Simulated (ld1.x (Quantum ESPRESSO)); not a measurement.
**Pseudopotential generation for S: ultrasoft, LDA (PW92)**

Do these settings give a usable potential? It is generated, then checked for transferability, scattering, ghosts and hardness.

Program: ld1.x (Quantum ESPRESSO) 7.5. Reference atom: LDA (PW92), scalar-relativistic, spherical and spin-unpolarised. All values are calculated.

## 1. The atom and the settings

The settings as typed:

```json
{
  "element": "sulfur (S, Z = 16)",
  "type": "ultrasoft",
  "frozen core": "[He]",
  "valence charge": "14",
  "reference configuration": "2s2 2p6 3s2 3p4",
  "partial waves": "2s (bound): rcut 0.70, rcutus 0.90 bohr; 3s (bound): rcut 0.70, rcutus 0.90 bohr; 2p (bound): rcut 0.65, rcutus 0.75 bohr; 3p (bound): rcut 0.65, rcutus 0.75 bohr; 3d channel at 0.1 Ry: rcut 0.80, rcutus 1.05 bohr",
  "local potential": "all-electron potential smoothed inside 1.00 bohr (lloc = -2)",
  "core correction": "not asked for",
  "augmentation charge": "PSQ, inside the norm-conserving radii"
}
```

## 2. The generation run

S.in reads:

```
 &input
   title='S', zed=16., rel=1, dft='PW', iswitch=3,
   config='[Ne] 3s2 3p4 3d-2',
   nld=3, rlderiv=1.15, eminld=-17.0, emaxld=5.0, deld=0.04
 /
 &inputp
   pseudotype=3, tm=.true., lloc=-2, rcloc=1.00,
   nlcc=.false.,
   which_augfun='PSQ', rmatch_augfun_nc=.true.,
   file_pseudopw='S.UPF', file_wfcaegen='ae.wfc', file_wfcncgen='nc.wfc', file_beta='beta', file_chi='chi', file_wfcusgen='us.wfc'
 /
5
2S  1  0   2.00   0.00  0.70  0.90  0.0
3S  2  0   2.00   0.00  0.70  0.90  0.0
2P  2  1   6.00   0.00  0.65  0.75  0.0
3P  3  1   4.00   0.00  0.65  0.75  0.0
3D  3  2  -2.00   0.10  0.80  1.05  0.0
 &test
   configts(1)='2s2 2p6 3s2 3p4'
 /
```

On the command line:

```bash
$ ld1.x < S.in > S.out
```

What the program wrote to S.out (without the banner and most projector matrices):

```text
     Program LD1 v.7.5

     !!!!!!!!!!!!!!!!!!! WARNING !!!!!!!!!!!!!!!!!!!!!!!
     Message from routine ld1_readin:
     US requires at least two energies per channel 3D
     !!!!!!!!!!!!!!!!!!!!!!!!!!!!!!!!!!!!!!!!!!!!!!!!!!!
     --------------------------- All-electron run ----------------------------

     S
     scalar relativistic calculation

     atomic number is 16.00
     dft =PW   lsd =0 sic =0 latt =0  beta=0.20 tr2=1.0E-14
     Exchange-correlation= PW
                           (   1   4   0   0   0   0   0)
     mesh =1151 r(mesh) =  99.72449 a.u. xmin = -7.00 dx = 0.01250
     1 Ry =  13.60569312 eV, c = 137.03599908

     n l     nl                  e(Ry)          e(Ha)          e(eV)
     1 0     1S 1( 2.00)      -176.1903       -88.0951     -2397.1907
     2 0     2S 1( 2.00)       -15.4928        -7.7464      -210.7909
     2 1     2P 1( 6.00)       -11.5034        -5.7517      -156.5114
     3 0     3S 1( 2.00)        -1.2701        -0.6351       -17.2810
     3 1     3P 1( 4.00)        -0.5223        -0.2612        -7.1069

     final scf error:  4.7E-15 reached in  27 iterations

     Etot =    -795.663844 Ry,    -397.831922 Ha,  -10825.558097 eV

     Ekin =     798.024839 Ry,     399.012420 Ha,   10857.681070 eV
     Encl =   -1899.497764 Ry,    -949.748882 Ha,  -25843.983671 eV
     Eh   =     354.231562 Ry,     177.115781 Ha,    4819.565933 eV
     Exc  =     -48.422482 Ry,     -24.211241 Ha,    -658.821429 eV

     normalization and overlap integrals

     s(1S/1S) =  1.000000  <r> =   0.0972  <r2> =    0.0127  r(max) =   0.0633
     s(2S/2S) =  1.000000  <r> =   0.4810  <r2> =    0.2755  r(max) =   0.3877
     s(2P/2P) =  1.000000  <r> =   0.4435  <r2> =    0.2461  r(max) =   0.3254
     s(3S/3S) =  1.000000  <r> =   1.6937  <r2> =    3.3465  r(max) =   1.4048
     s(3P/3P) =  1.000000  <r> =   2.0722  <r2> =    5.1839  r(max) =   1.5919

     ------------------------ End of All-electron run ------------------------

     --------------------- Generating US pseudopotential ---------------------

      Generating local potential from pseudized AE potential:
      Matching radius rcloc =   1.0000
      Enforcing V''(0)=0 (lloc=-2)

      Local pseudo, rcloc= 1.002 Estimated cut-off energy=    30.28 Ry
      Wfc-us  2S rcutus= 0.907  Estimated cut-off energy=    65.92 Ry
      Wfc-us  3S rcutus= 0.907  Estimated cut-off energy=   139.37 Ry
      Wfc-us  2P rcutus= 0.743  Estimated cut-off energy=   149.07 Ry
      Wfc-us  3P rcutus= 0.743  Estimated cut-off energy=   284.75 Ry
      Wfc-us  3D rcutus= 1.054  Estimated cut-off energy=    95.15 Ry

     Q pseudized with Bessel functions
     Expected ecutrho=     864.5599 due to l1=  1   l2=  2

       Warning: n=1, l=0 expected 0 nodes, found 1
       Setting wfc to zero for this iteration
       (This warning will only be printed once per wavefunction)

     ------------------- End of pseudopotential generation -------------------

     [... the all-electron block is printed once more ...]


     Computing logarithmic derivative in   1.14303

       Warning: n=2, l=1 expected 0 nodes, found 1
       Setting wfc to zero for this iteration
       (This warning will only be printed once per wavefunction)

     Computing logarithmic derivative in   1.14303
     Computing the partial wave expansion
     R is outside the sphere for l=    0 j= 0.00
     R is outside the sphere for l=    0 j= 0.00
     R is outside the sphere for l=    1 j= 0.00
     R is outside the sphere for l=    1 j= 0.00
     R is outside the sphere for l=    2 j= 0.00

     ---------------------- Testing the pseudopotential ----------------------

     S
     scalar relativistic calculation

     atomic number is 16.00   valence charge is 14.00
     dft =PW   lsd =0 sic =0 latt =0  beta=0.20 tr2=1.0E-14
     mesh =1151 r(mesh) =  99.72449 xmin = -7.00 dx = 0.01250

     n l     nl             e AE (Ry)        e PS (Ry)    De AE-PS (Ry)
     1 0     2S   1( 2.00)      -15.49284      -15.49217       -0.00067
     2 1     2P   1( 6.00)      -11.50338      -11.50269       -0.00069
     2 0     3S   1( 2.00)       -1.27013       -1.27006       -0.00007
     3 1     3P   1( 4.00)       -0.52235       -0.52229       -0.00006

     eps = 7.2E-15  iter =  6

     Etot =    -795.663844 Ry,    -397.831922 Ha,  -10825.558097 eV
     Etotps =  -299.798173 Ry,    -149.899086 Ha,   -4078.961937 eV

     Ekin =     126.541600 Ry,      63.270800 Ha,    1721.686175 eV
     Encl =    -488.176118 Ry,    -244.088059 Ha,   -6641.974447 eV
     Ehrt =     204.029577 Ry,     102.014789 Ha,    2775.963818 eV
     Ecxc =     -27.876582 Ry,     -13.938291 Ha,    -379.280223 eV
     Epseu=    -114.316650 Ry,     -57.158325 Ha,   -1555.357259 eV

     ---------------------- End of pseudopotential test ----------------------
```

Run time: 5.4 s. Hardware: 1 thread of Intel Xeon Platinum 8559C, shared host. (Generation and the later configuration tests together.)

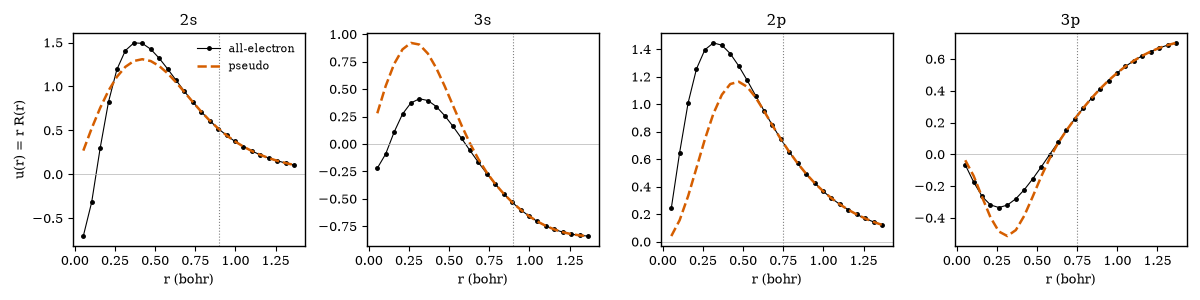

Bound waves of the atom and their pseudo partners (2s, 3s, 2p, 3p), with the matching radii dotted. The curves join 26 sampled radii.

## 3. Configuration tests

S.test.in reads:

```
 &input
   title='S', zed=16., rel=1, dft='PW', iswitch=2,
   config='[Ne] 3s2 3p4 3d-2'
 /
 &test
   file_pseudo='S.UPF', nconf=10,
   configts(1)='2s2 2p6 3s2 3p4',
   configts(2)='2s2 2p6 3s2 3p3',
   configts(3)='2s2 2p6 3s2 3p2',
   configts(4)='2s2 2p6 3s2 3p1',
   configts(5)='2s1 2p6 3s2 3p4',
   configts(6)='2s2 2p6 3s2 3p4.3',
   configts(7)='2s2 2p6 3s1 3p4',
   configts(8)='2s2 2p5 3s2 3p4',
   configts(9)='2s2 2p6 3s2 3p4', lsdts(9)=1,
   configts(10)='2s2 2p6 3s2 3p3', lsdts(10)=1
 /
```

On the command line:

```bash
$ ld1.x < S.test.in > S.test.out
```

S.test.out, the pseudopotential blocks, each with the warnings that came before it, shortened:

```text
     Warning: n=1, l=0 expected 0 nodes, found 1
     Warning: n=2, l=1 expected 0 nodes, found 1
     ---------------------- Testing the pseudopotential ----------------------

     S
     scalar relativistic calculation

     atomic number is 16.00   valence charge is 14.00
     dft =PW   lsd =0 sic =0 latt =0  beta=0.20 tr2=1.0E-14
     mesh =1151 r(mesh) =  99.72449 xmin = -7.00 dx = 0.01250

     n l     nl             e AE (Ry)        e PS (Ry)    De AE-PS (Ry)
     1 0     2S   1( 2.00)      -15.49284      -15.49217       -0.00067
     2 1     2P   1( 6.00)      -11.50338      -11.50269       -0.00069
     2 0     3S   1( 2.00)       -1.27013       -1.27006       -0.00007
     3 1     3P   1( 4.00)       -0.52235       -0.52229       -0.00006

     eps = 7.6E-15  iter =  6

     Etot =    -795.663844 Ry,    -397.831922 Ha,  -10825.558097 eV
     Etotps =  -299.798173 Ry,    -149.899086 Ha,   -4078.961938 eV

     Ekin =     126.541600 Ry,      63.270800 Ha,    1721.686174 eV
     Encl =    -488.176118 Ry,    -244.088059 Ha,   -6641.974447 eV
     Ehrt =     204.029577 Ry,     102.014789 Ha,    2775.963818 eV
     Ecxc =     -27.876582 Ry,     -13.938291 Ha,    -379.280223 eV
     Epseu=    -114.316650 Ry,     -57.158325 Ha,   -1555.357259 eV

     ---------------------- End of pseudopotential test ----------------------

     ---------------------- Testing the pseudopotential ----------------------

     S
     [...]
     n l     nl             e AE (Ry)        e PS (Ry)    De AE-PS (Ry)
     1 0     2S   1( 2.00)      -16.35430      -16.35162       -0.00268
     2 1     2P   1( 6.00)      -12.36692      -12.36252       -0.00440
     2 0     3S   1( 2.00)       -2.03080       -2.03064       -0.00016
     3 1     3P   1( 3.00)       -1.24062       -1.24043       -0.00019

     eps = 1.3E-15  iter =  9

     Etot =    -794.792296 Ry,    -397.396148 Ha,  -10813.700069 eV
     Etotps =  -298.926669 Ry,    -149.463334 Ha,   -4067.104523 eV
     dEtot_ae =       0.871549 Ry
     dEtot_ps =       0.871504 Ry,   Delta E=       0.000045 Ry

     [...]
     ---------------------- End of pseudopotential test ----------------------
```

8 tests gave no usable energy difference (2s2 2p6 3s2 3p2; 2s2 2p6 3s2 3p1; 2s1 2p6 3s2 3p4; 2s2 2p6 3s2 3p4.3; others); the test run stopped with "negative rho".

Energies count from the reference configuration 2s2 2p6 3s2 3p4; the error is all-electron less pseudo. The frozen-core shift comes from a second all-electron run, not shown, with the core orbitals held at their reference shape; it is that run's ΔE less the relaxed one.

| valence configuration | charge | ΔE all-electron (eV) | error AE − PS (meV) | frozen-core shift (meV) |
| --- | --- | --- | --- | --- |
| 2s2 2p6 3s2 3p3 | +1 | 11.858 | +0.6 | 0.0 |

## 4. Does it scatter like the atom?

Taken from the files of the generation run. The phase is arctan(r·u′/u) with u = r·R, unwrapped, with energies in Ry. A pole is an energy at which the radial function vanishes at the test radius. The pseudo phase is shifted by a multiple of π to meet the all-electron one at the reference energy. Levels narrower than the energy grid can be missing from the poles. The last column is the largest difference on the grid between −1 and +1 Ry.

| channel | radius (bohr) | reference (Ry) | poles AE | poles PS | window around the reference with phases within 0.05 rad (Ry) | largest difference near zero (rad) |
| --- | --- | --- | --- | --- | --- | --- |
| s | 1.14 | -1.27 | -15.11 | -15.11 | the whole range | 0.000 |
| p | 1.14 | -0.52 | -11.13 | -11.13 | the whole range | 0.000 |
| d | 1.14 | 0.10 | none | none | the whole range | 0.000 |

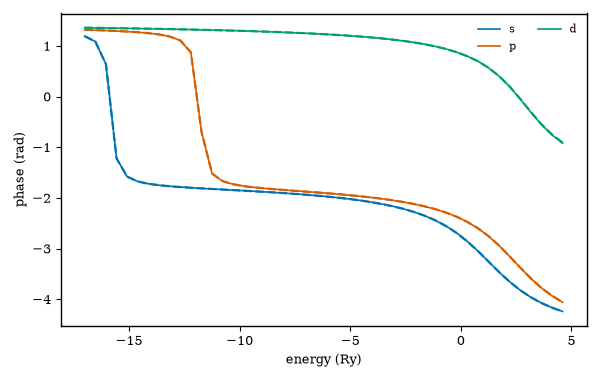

All-electron (solid) and pseudo (dashed) phases against energy.

## 5. Cutoff and ghost test in a Bessel basis

A separate test, outside the generator: the pseudo-atom's Hamiltonian at the reference potential is diagonalised in spherical Bessel functions j_l(qr) that vanish at 20 bohr, with q² up to the cutoff.

All-electron valence levels (Ry): 2s -15.4928, 3s -1.2701, 2p -11.5034, 3p -0.5223. The lowest levels of each channel (Ry) by cutoff; the last column sums, over occupied levels, occupation times the distance from the level at 400 Ry. A positive value at high cutoff is not a bound level.

| cutoff (Ry) | s #1 | s #2 | p #1 | p #2 | d #1 | f #1 | Σ f·Δε (mRy) |
| --- | --- | --- | --- | --- | --- | --- | --- |
| 8 | -11.0806 | -0.4544 | -1.9240 | 0.0079 | 0.0718 | 0.1178 | 70053.6 |
| 18 | -14.3487 | -0.8026 | -5.3390 | -0.0805 | 0.0716 | 0.1178 | 41977.8 |
| 35 | -15.3171 | -0.9912 | -9.2407 | -0.2358 | 0.0715 | 0.1178 | 15632.1 |
| 55 | -15.4781 | -1.0956 | -10.7521 | -0.3215 | 0.0714 | 0.1178 | 5690.4 |
| 90 | -15.4917 | -1.2329 | -11.3961 | -0.3841 | 0.0714 | 0.1178 | 1274.2 |
| 140 | -15.4928 | -1.2692 | -11.4988 | -0.4424 | 0.0714 | 0.1178 | 349.4 |
| 230 | -15.4929 | -1.2702 | -11.5028 | -0.5206 | 0.0714 | 0.1178 | 10.9 |
| 260 | -15.4929 | -1.2702 | -11.5032 | -0.5215 | 0.0714 | 0.1178 | 4.8 |
| 400 | -15.4929 | -1.2703 | -11.5034 | -0.5224 | 0.0714 | 0.1178 | 0.0 |

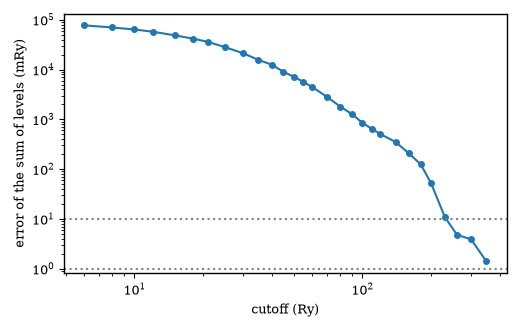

Occupation-weighted error of the valence levels against the cutoff; the dotted lines mark 10 and 1 mRy.

The sum stays within 10 mRy from 260 Ry and within 1 mRy only somewhere over 300 Ry. The sum leaves out empty levels, which can need more. Ghost test: no level below the all-electron spectrum of its channel (s, p, d, f tested).

## 6. What came out

```
                                                quantity                                             value
               cutoffs for 10 and 1 mRy, occupied levels                            260 Ry and over 300 Ry
                                            bound ghosts                                        none found
                            largest test error (AE − PS)  +0.6 meV, for 2s2 2p6 3s2 3p3 (8 tests unsolved)
largest phase difference near zero energy, channels read                                         0.000 rad
         lowest eigenvalue of the overlap (Bessel basis)                                         0.124 (s)
               density cutoff estimated by the generator                                            865 Ry
```

In words: The worst unpolarised test, 2s2 2p6 3s2 3p3, is off by 0.6 meV on 11.9 eV; by total energies transferability rates as very good where solved. The test run broke off, so later configurations gave nothing; the verdict rests on few tests. It counts as very hard, with 260 Ry needed at the looser tolerance. The tighter tolerance needs over 300 Ry, and converged work needs a cutoff nearer that. The Bessel-basis test finds no level below the valence levels. Near zero energy the phases of the channels with partial waves agree within 0.001 rad. All of this concerns the isolated atom, not yet a solid.
